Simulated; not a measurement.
# Breaking a chain at one bond: linear Ag chain

Runs of a linear Ag chain, by PBEsol; each point is a run of its own. Both spins are treated alike. The vertical scale is logarithmic.

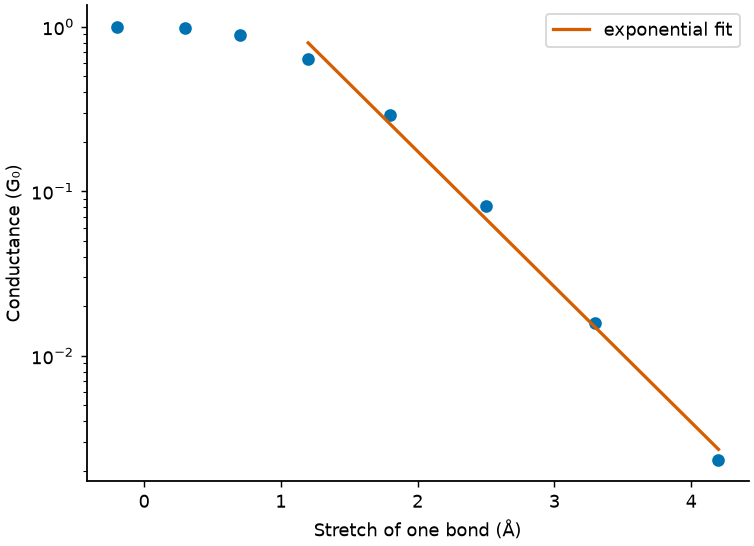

With the bond near its usual length the chain conducts 0.996 G₀; stretched by 4.2 Å it has 0.0023 G₀ left. Beyond 0.9 Å of stretch the conductance falls by a factor e for every 0.53 Å, which is a decay of β = 1.90 per Å.

Values given without a source come from calculations.

Wall times in the study that this comes from, which may hold more runs than are used here (SCF, transmission and DOS, PBEsol, Ag, 12 atoms, k-mesh 1×1×4, cutoff 420 eV): 8 runs, 33 to 45 s each, on 4 threads of Arm Neoverse V2, shared host.
